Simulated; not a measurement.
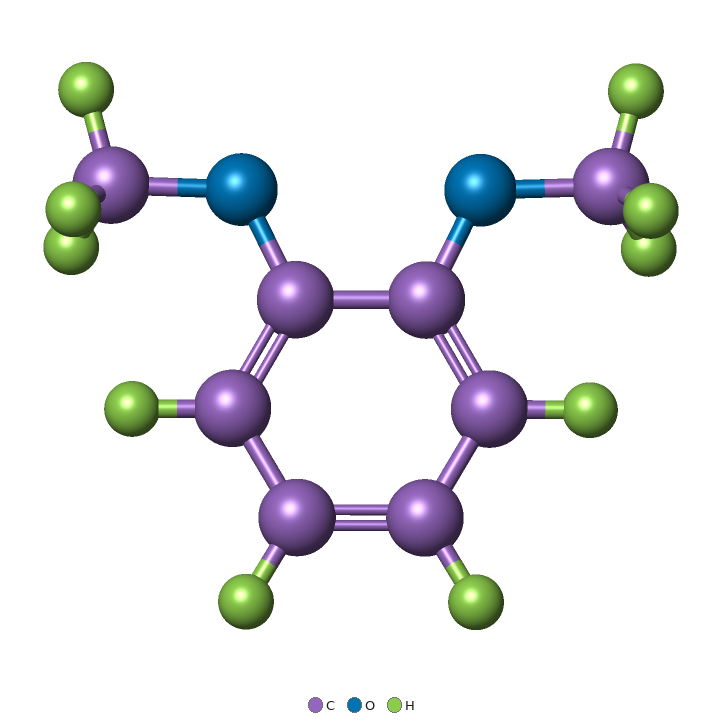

Source: calculation with the program.

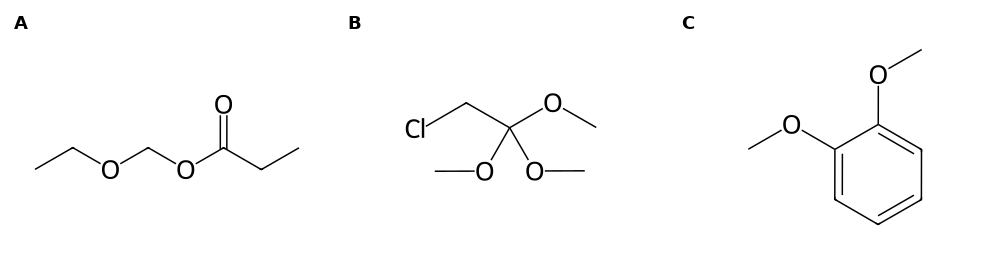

The first picture shows one of the molecules drawn in the second. Which?

Answer. C, `COc1ccccc1OC`.

Time and hardware: 3 timed runs behind this took 14 to 67 s of wall time each, on one NVIDIA H100 GPU, with 4 threads of AMD EPYC 7R13. Shared hosts and GPUs; development build.
